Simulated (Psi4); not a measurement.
# CH6OSn: single-point calculation

System: CH6OSn.
Method: TPSSh/def2-SVPD, RKS, core potentials def2 (Psi4 1.11).

The geometry comes from this level: PBE0-D4/def2-TZVP.

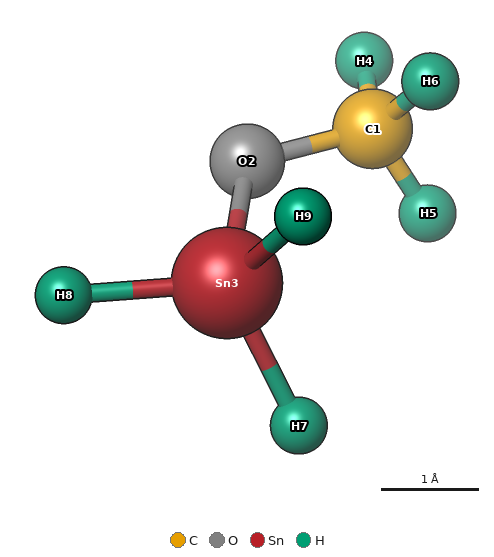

Fig. 1: The structure (ball-and-stick view, seen at a tilt; atoms are numbered from 1 in the order of the input). Sticks mark near contacts. Bond lengths as drawn: C–H 1.09 to 1.10 Å, C–O 1.40 Å, H–Sn 1.70 to 1.71 Å and O–Sn 1.97 Å.

Input (calc.py)
```python
import psi4

psi4.set_memory(1600000000)
psi4.set_num_threads(1)
psi4.core.set_output_file('psi4.out', False)

molecule = psi4.geometry("""
0 1
C     -0.533200     0.917600    -0.990200
O     -0.721100    -0.364900    -0.454600
Sn     0.487800    -0.993700     0.964600
H     -1.293900     1.085300    -1.758800
H      0.451500     1.037700    -1.465400
H     -0.642000     1.711200    -0.236400
H      2.074800    -0.974500     0.329600
H     -0.077200    -2.556000     1.316300
H      0.341900     0.090800     2.277900
units angstrom
symmetry c1
""")

psi4.set_options({
    'basis': 'def2-SVPD',
    'reference': 'rks',
    'scf_type': 'df',
    'guess': 'gwh',
})

result, w = psi4.energy('tpssh', molecule=molecule, return_wfn=True)
print(f'tpssh energy: {result:.10f} Eh')
for k, v in sorted(psi4.core.scalar_variables().items()):
    print(f'{k:45s} {v:18.10f}')
```

Run on 1 thread of Intel Xeon (Sapphire Rapids), 16 GiB of memory available, shared host.

Run as:
```bash
python calc.py
```

Output
```
=> Loading Basis Set <=

    Name: DEF2-SVPD
    Role: ORBITAL
    Keyword: BASIS

    !!!  WARNING: ECP capability is in beta. Please check occupations closely.  !!!

         ---------------------------------------------------------
                                   SCF
                              RKS Reference
                        1 Threads,   1525 MiB Core
         ---------------------------------------------------------

  ==> Geometry <==

    Molecular point group: c1
    Full point group: C1

    Geometry (in Angstrom), charge = 0, multiplicity = 1:

       Center              X                  Y                   Z               Mass
    ------------   -----------------  -----------------  -----------------  -----------------
         C           -0.802244161071     1.655365201046    -1.620109306034    12.000000000000
         O           -0.990144161071     0.372865201046    -1.084509306034    15.994914619570
         SN           0.218755838929    -0.255934798954     0.334690693966   119.902201630000
         H           -1.562944161071     1.823065201046    -2.388709306034     1.007825032230
         H            0.182455838929     1.775465201046    -2.095309306034     1.007825032230
         H           -0.911044161071     2.448965201046    -0.866309306034     1.007825032230
         H            1.805755838929    -0.236734798954    -0.300309306034     1.007825032230
         H           -0.346244161071    -1.818234798954     0.686390693966     1.007825032230
         H            0.072855838929     0.828565201046     1.647990693966     1.007825032230

  Running in c1 symmetry.

  Rotational constants: A =      0.89757  B =      0.10517  C =      0.10041 [cm^-1]
  Rotational constants: A =  26908.59070  B =   3153.05767  C =   3010.30036 [MHz]
  Nuclear repulsion =  144.575339986786787

  Charge       = 0
  Multiplicity = 1
  Electrons    = 42
  Nalpha       = 21
  Nbeta        = 21

  ==> Algorithm <==

  SCF Algorithm Type is DF.
  DIIS enabled.
  MOM disabled.
  Fractional occupation disabled.
  Guess Type is GWH.
  Energy threshold   = 1.00e-06
  Density threshold  = 1.00e-06
  Integral threshold = 1.00e-12

  ==> Primary Basis <==

  Basis Set: DEF2-SVPD
    Blend: DEF2-SVPD
    Number of shells: 53
    Number of basis functions: 123
    Number of Cartesian functions: 130
    Spherical Harmonics?: true
    Max angular momentum: 2

  Core potential: DEF2-SVPD
    Number of shells: 4
    Number of ECP primitives: 18
    Number of ECP core electrons: 28
    Max angular momentum: 3

  ==> DFT Potential <==

   => LibXC <=

    Version 7.1.2

   => Composite Functional: TPSSH <=

    TPSSh Hyb-GGA Exchange-Correlation Functional

    Deriv               =              1
    GGA                 =           TRUE
    Meta                =           TRUE

    Exchange Hybrid     =           TRUE
    MP2 Hybrid          =          FALSE

   => Exchange Functionals <=

    0.9000   Tao, Perdew, Staroverov & Scuseria

   => Exact (HF) Exchange <=

    0.1000               HF

   => Correlation Functionals <=

    1.0000   Tao, Perdew, Staroverov & Scuseria

   => LibXC Density Thresholds  <==

    XC_HYB_MGGA_XC_TPSSH:  1.00E-15

   => Molecular Quadrature <=

    Radial Scheme          =       TREUTLER
    Pruning Scheme         =           NONE
    Nuclear Scheme         =       TREUTLER

    Blocking Scheme        =         OCTREE
    BS radius alpha        =              1
    Pruning alpha          =              1
    Radial Points          =             75
    Spherical Points       =            302
    Total Points           =         195709
    Total Blocks           =           1516
    Max Points             =            256
    Max Functions          =            123
    Weights Tolerance      =       1.00E-15

   => Loading Basis Set <=

    Name: (DEF2-SVPD AUX)
    Role: JKFIT
    Keyword: DF_BASIS_SCF

  ==> Integral Setup <==

  DFHelper Memory: AOs need 0.059 GiB; user supplied 0.059 GiB.
  SCF_SUBTYPE=INCORE selected. In-core MEM_DF algorithm will be used.
  Using in-core AOs.

  ==> MemDFJK: Density-Fitted J/K Matrices <==

    J tasked:                   Yes
    K tasked:                   Yes
    wK tasked:                   No
    Memory [MiB]:                60
    Algorithm:                 Core
    Schwarz Cutoff:           1E-12
    Mask sparsity (%):       0.3966
    Fitting Condition:        1E-10

   => Auxiliary Basis Set <=

  Basis Set: (DEF2-SVPD AUX)
    Blend: DEF2-UNIVERSAL-JKFIT
    Number of shells: 132
    Number of basis functions: 478
    Number of Cartesian functions: 611
    Spherical Harmonics?: true
    Max angular momentum: 5

  Cached 50.0% of DFT collocation blocks in 0.748 [GiB].

  Minimum eigenvalue in the overlap matrix is 2.3047244704E-04.
  Reciprocal condition number of the overlap matrix is 2.6831600570E-05.
    Using symmetric orthogonalization.

  ==> Pre-Iterations <==

  SCF Guess: Generalized Wolfsberg-Helmholtz applied to core Hamiltonian.

   -------------------------------------------------------
    Irrep   Nso     Nmo     Nalpha   Nbeta   Ndocc  Nsocc
   -------------------------------------------------------
     A        123     123      21      21      21       0
   -------------------------------------------------------
    Total     123     123      21      21      21       0
   -------------------------------------------------------

  ==> Iterations <==

                           Total Energy        Delta E     RMS |[F,P]|

   @DF-RKS iter   1:  -325.49741677582466   -3.25497e+02   8.09316e-02 ADIIS/DIIS
   @DF-RKS iter   2:  -323.36702551889988    2.13039e+00   2.18823e-02 ADIIS/DIIS
   @DF-RKS iter   3:  -315.77716994377971    7.58986e+00   3.92880e-02 ADIIS/DIIS
   @DF-RKS iter   4:  -329.14474866402975   -1.33676e+01   1.65944e-02 ADIIS/DIIS
   @DF-RKS iter   5:  -330.58922430139069   -1.44448e+00   7.61125e-03 ADIIS/DIIS
   @DF-RKS iter   6:  -330.90900674045122   -3.19782e-01   4.62709e-03 ADIIS/DIIS
   @DF-RKS iter   7:  -331.05258599322519   -1.43579e-01   8.11492e-04 ADIIS/DIIS
   @DF-RKS iter   8:  -331.05700084153574   -4.41485e-03   3.38119e-04 ADIIS/DIIS
   @DF-RKS iter   9:  -331.05780688605688   -8.06045e-04   5.46013e-05 DIIS
   @DF-RKS iter  10:  -331.05782334409594   -1.64580e-05   9.18638e-06 DIIS
   @DF-RKS iter  11:  -331.05782412795844   -7.83863e-07   1.22525e-06 DIIS
   @DF-RKS iter  12:  -331.05782413875295   -1.07945e-08   2.56653e-07 DIIS
  Energy and wave function converged.

  ==> Post-Iterations <==

   Electrons on quadrature grid:
      Ntotal   =   41.9999754756 ; deviation = -2.452e-05

    Orbital Energies [Eh]
    ---------------------

    Doubly Occupied:

       1A    -19.050910     2A    -10.168098     3A     -5.038068
       4A     -3.393375     5A     -3.390668     6A     -3.390296
       7A     -1.018255     8A     -0.998853     9A     -0.998189
      10A     -0.994922    11A     -0.994838    12A     -0.929977
      13A     -0.637389    14A     -0.511297    15A     -0.420845
      16A     -0.420307    17A     -0.403268    18A     -0.326838
      19A     -0.325147    20A     -0.272056    21A     -0.247772

    Virtual:

      22A     -0.024798    23A     -0.013424    24A      0.021692
      25A      0.026156    26A      0.037894    27A      0.051611
      28A      0.078108    29A      0.083026    30A      0.089080
      31A      0.096818    32A      0.118553    33A      0.139742
      34A      0.141989    35A      0.155617    36A      0.158461
      37A      0.164474    38A      0.187459    39A      0.198350
      40A      0.214902    41A      0.229414    42A      0.240791
      43A      0.245282    44A      0.254471    45A      0.255686
      46A      0.276364    47A      0.288697    48A      0.316404
      49A      0.319416    50A      0.332264    51A      0.343789
      52A      0.356124    53A      0.361589    54A      0.372862
      55A      0.373046    56A      0.388410    57A      0.394461
      58A      0.395580    59A      0.409444    60A      0.453859
      61A      0.455765    62A      0.485934    63A      0.486173
      64A      0.496967    65A      0.505518    66A      0.517110
      67A      0.552984    68A      0.571676    69A      0.580977
      70A      0.617557    71A      0.650119    72A      0.655726
      73A      0.670853    74A      0.726442    75A      0.742425
      76A      0.804687    77A      0.832844    78A      0.871156
      79A      0.905607    80A      0.921714    81A      0.971919
      82A      0.996300    83A      1.015360    84A      1.022870
      85A      1.050818    86A      1.106240    87A      1.142257
      88A      1.480199    89A      1.501200    90A      1.568603
      91A      1.610616    92A      1.644706    93A      1.650475
      94A      1.698741    95A      1.744576    96A      1.756176
      97A      1.771289    98A      1.805146    99A      1.807070
     100A      1.831589   101A      1.887019   102A      1.932916
     103A      1.954655   104A      2.009396   105A      2.012566
     106A      2.044663   107A      2.074393   108A      2.121361
     109A      2.353314   110A      2.473541   111A      2.486542
     112A      2.769683   113A      2.888333   114A      2.911681
     115A      3.039254   116A      3.094406   117A      3.144773
     118A      3.148306   119A      3.490715   120A     15.741924
     121A     15.834120   122A     16.149545   123A     52.346783

    Final Occupation by Irrep:
              A
    DOCC [    21 ]
    NA   [    21 ]
    NB   [    21 ]

  @DF-RKS Final Energy:  -331.05782413875295

   => Energetics <=

    Nuclear Repulsion Energy =            144.5753399867867870
    One-Electron Energy =                -822.2613461588146038
    Two-Electron Energy =                 377.5925835133100463
    DFT Exchange-Correlation Energy =     -30.9644014800351250
    Empirical Dispersion Energy =           0.0000000000000000
    VV10 Nonlocal Energy =                  0.0000000000000000
    Total Energy =                       -331.0578241387529488

Computation Completed

Properties will be evaluated at   0.000000,   0.000000,   0.000000 [a0]

Properties computed using the SCF density matrix

 Multipole Moments:

 ------------------------------------------------------------------------------------
     Multipole            Electronic (a.u.)      Nuclear  (a.u.)        Total (a.u.)
 ------------------------------------------------------------------------------------

 L = 1.  Multiply by 2.5417464519 to convert [e a0] to [Debye]
 Dipole X            :         16.8337810          -16.4050050            0.4287760
 Dipole Y            :        -22.7422349           22.8763412            0.1341063
 Dipole Z            :         27.4248870          -27.1171747            0.3077123
 Magnitude           :                                                    0.5445367

 ------------------------------------------------------------------------------------

	total time  =         21 seconds =       0.35 minutes
```

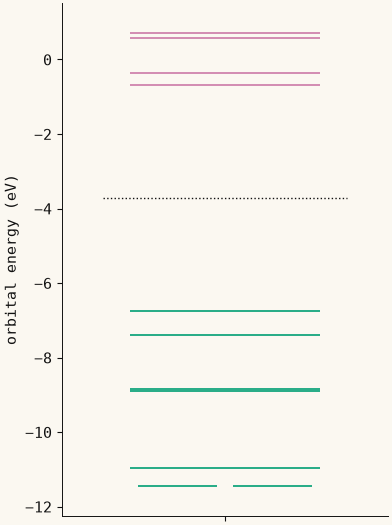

Fig. 2: Orbital energies near the frontier; the dotted line parts filled from empty levels, and levels within 0.02 eV of each other stand side by side. Highest filled −6.74 eV, lowest empty −0.67 eV, 6.07 eV apart.

Results in brief

```tsv
quantity	value
outcome	converged
total energy	−331.057824 hartree
basis functions	123
HOMO	−6.74 eV
LUMO	−0.67 eV
dipole moment	1.38 D
wall time	23 s
peak memory	1 GiB
```
